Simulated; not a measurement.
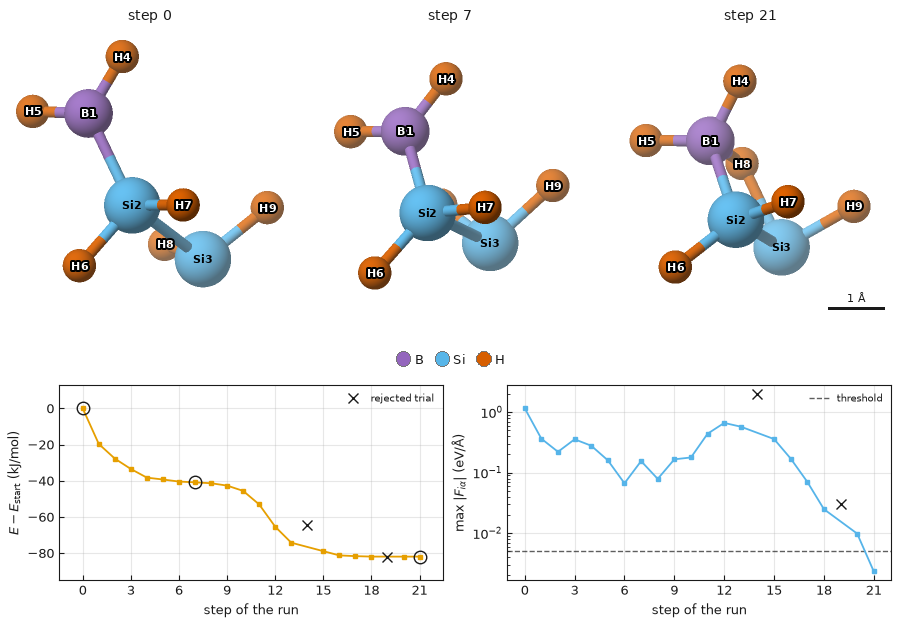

Frames of a relaxation of BSi2H6 (charge −1), marked on the history of the run. A ball-and-stick model, seen from a free direction.

Theory: RKS PBE0-D4/def2-TZVPD.

The input:
```yaml
crystal:
  periodic: [false, false, false]
  atoms:
    - {symbol: B, position_ang: [-0.654330, 0.696750, -1.324570]}
    - {symbol: Si, position_ang: [0.534120, 0.657660, 0.154720]}
    - {symbol: Si, position_ang: [0.329060, -1.166580, 1.502200]}
    - {symbol: H, position_ang: [-0.453970, 0.072580, -2.320970]}
    - {symbol: H, position_ang: [-1.781590, 1.068810, -1.197400]}
    - {symbol: H, position_ang: [0.445180, 1.822700, 1.102020]}
    - {symbol: H, position_ang: [2.004240, 0.686100, -0.154130]}
    - {symbol: H, position_ang: [-1.139260, -1.486380, 1.575670]}
    - {symbol: H, position_ang: [0.716540, -2.351630, 0.662450]}
basis:
  gaussian: {orbitals: def2-TZVPD}
total_charge: -1
hamiltonian: {xc: pbe0, dispersion: d4}
relax: {f_tol: 0.005, max_steps: 200}
```

Launched with:
```bash
dft run in.yaml --threads 2 --pin off --events-out ev --progress --plain --max-ram 4352MiB
```

**Describe the path.**

The atom that moves furthest after the best rigid fit is H8 (1.65 Å). Largest moves by element: H 1.65 Å, B 0.89 Å, Si 0.51 Å. Near-neighbour distances that change, for instance: B1–H8 3.662 → 1.347 Å, B1–Si3 3.526 → 2.435 Å, Si3–H8 1.505 → 1.712 Å, B1–Si2 1.898 → 2.006 Å. New bonds form, among them: B1–H8 (3.66 → 1.35 Å). Bond angles that change, for instance: B1–Si2–Si3 114.9° → 68.0°, Si2–Si3–H8 106.7° → 82.1°, Si3–Si2–H7 103.0° → 120.3°. After 19 accepted moves (21 points after the start) the energy has fallen by 81.9 kJ/mol. Largest force component: 1.2 eV/Å at the start, 0.0023 eV/Å at the end. The line search rejected the trial steps at points 14, 19 of the run. From step 0 to 7: H8 moves most (0.85 Å), energy −40.8 kJ/mol. From step 7 to 21: H8 moves most (0.88 Å), energy −41.1 kJ/mol.

Run time: the PBE0-D4/def2-TZVPD relaxation behind this (9 atoms in its input) took 36 s (wall time) on 2 threads of AMD EPYC 9R45. The host was shared, so the time is rough. The program was a development build.
